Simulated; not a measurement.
A series of calculations on ZrSiH5OF3

## 1. Relaxation

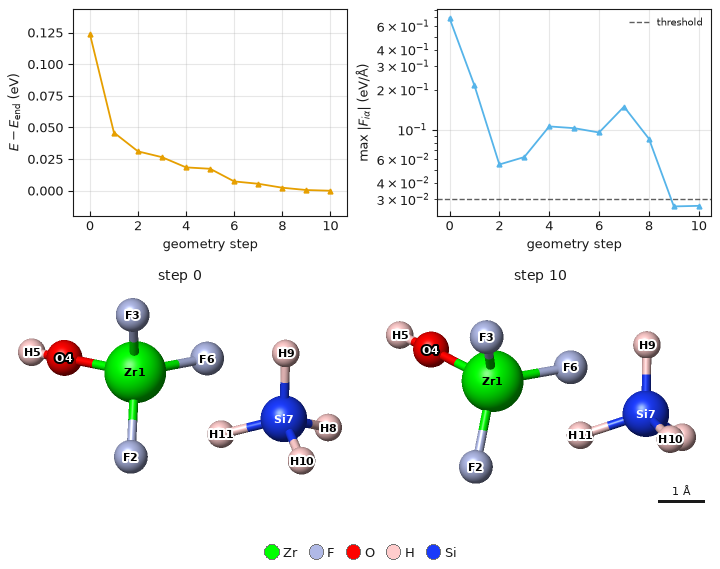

First and last geometry of a relaxation of ZrSiH5OF3, with the history of the run. The picture is a ball-and-stick view, seen at a tilt.

The run was meant to prepare an end point of a later path (reaction) calculation, from a guessed geometry; whether the relaxed structure still is that end point isn't judged here.

The calculation used RKS PBE/def2-SVP. Settings: no spin polarisation; force threshold 0.03 eV/Å; at most 50 steps.

> Read the history and describe the run.

It converged. The atom that moves furthest after the best rigid fit is F3 (0.55 Å). Largest moves by element: F 0.55 Å, H 0.52 Å, O 0.24 Å, Zr 0.21 Å, Si 0.12 Å. Near-neighbour distances that change, for instance: Zr1–H11 2.647 → 2.720 Å, Zr1–F2 1.955 → 1.921 Å, Si7–H11 1.478 → 1.510 Å, Si7–H10 1.511 → 1.501 Å. Bond angles that change, for instance: Zr1–O4–H5 172.8° → 178.0°. After 10 geometry steps the energy has fallen by 0.124 eV. Largest force component: 0.69 eV/Å at the start, 0.027 eV/Å at the end.

## 2. Relaxation

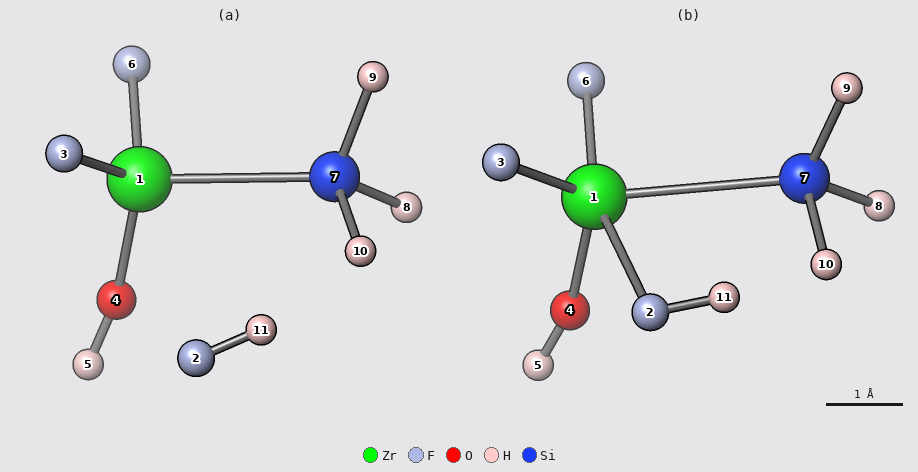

The structure of ZrSiH5OF3 before (left) and after (right) a relaxation, at one scale.

A ball-and-stick model, seen at a tilt.

The run was meant to prepare an end point of a later path (reaction) calculation, from a guessed geometry; whether the relaxed structure still is that end point isn't judged here.

The calculation used an electronic-structure code, RKS PBE/def2-SVP. Settings: no spin polarisation; force threshold 0.03 eV/Å; at most 50 steps.

Q: Describe what moved and what it gained.

A: The largest move after the best rigid fit is that of F2, 0.63 Å. By element the largest moves are F 0.63 Å, H 0.49 Å, Zr 0.29 Å, O 0.16 Å, Si 0.15 Å. Some distances before and after: Zr1–F2 3.169 → 2.367 Å, Zr1–H11 3.269 → 2.715 Å, Zr1–Si7 2.646 → 2.821 Å, F2–H11 0.938 → 0.993 Å. New bonds form, among them: Zr1–F2 (3.17 → 2.37 Å). Bond angles that change, for instance: F3–Zr1–Si7 108.0° → 119.6°, Zr1–Si7–H10 112.3° → 103.0°, F3–Zr1–F6 109.7° → 102.2°. Over 9 accepted moves (11 points after the start) the energy falls by 37.3 kJ/mol. Largest force component: 0.95 eV/Å at the start, 0.014 eV/Å at the end. The line search rejected the trial steps at points 6, 9 of the run, counted from 0. Cost: 20 s on 4 threads of Intel(R) Xeon(R) CPU @ 2.60GHz (Ice Lake) (shared host), peak memory 0.21 GiB.

## 3. Path

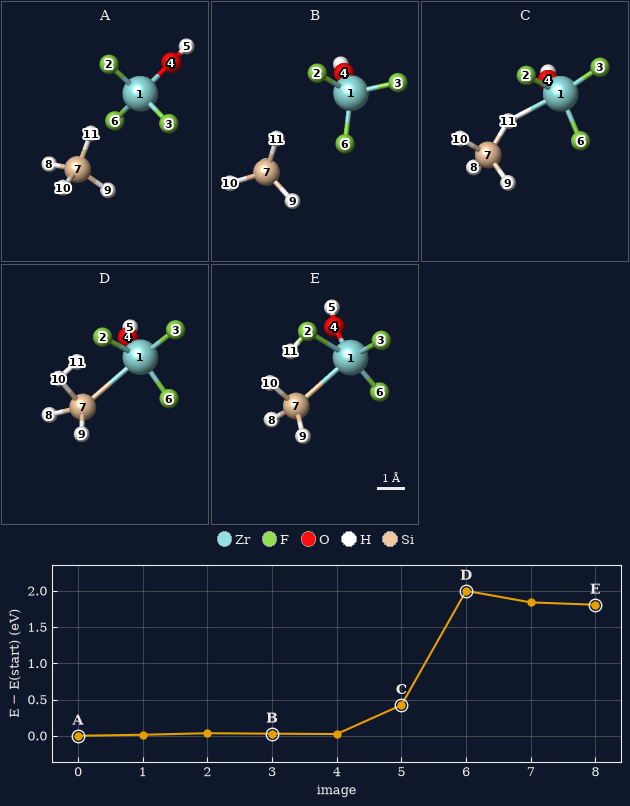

A nudged-elastic-band calculation for ZrSiH$_{5}$OF$_{3}$, made up at the start of ZrHOF₃ and SiH4. Images are numbered from 0 (start) to 8 (end). Frames A to E are images 0, 3, 5, 6, 8. Style: ball-and-stick. Shown from a free direction.

These are results of RKS PBE/def2-SVP, not measurements. Run with 7 movable images; climbing image; force threshold 0.05 eV/Å; iteration limit 60; starting path through a guess of the saddle point.

Q: Describe the mechanism and the energy profile.

A: The energy climbs by 2.00 eV to image 6 and then falls by 0.19 eV, so the end point sits at +1.81 eV. The path has more than one stage, and so few images may leave a stage unresolved. Breaking: Si7–H11 (1.51 → 1.92 at the top → 2.23 Å). Forming: F2–H11 (2.71 → 1.35 at the top → 0.99 Å), Zr1–Si7 (3.80 → 2.93 at the top → 2.82 Å). The band converged in 41 iterations. The largest component of the band force went from 7.2 to 0.048 eV/Å. The climbing image converged on the top of the path. Its vibrational analysis gives one imaginary mode (331i cm⁻¹), as a transition state must have.

Limits of the set-up: the start holds two separate molecules, 2.7 Å apart at their closest, whose relative position is a soft coordinate and is computed without a dispersion correction.

The run took 6.5 min on 4 threads of Intel(R) Xeon(R) CPU @ 2.60GHz (Ice Lake), on a shared host, peak memory 0.2 GiB.
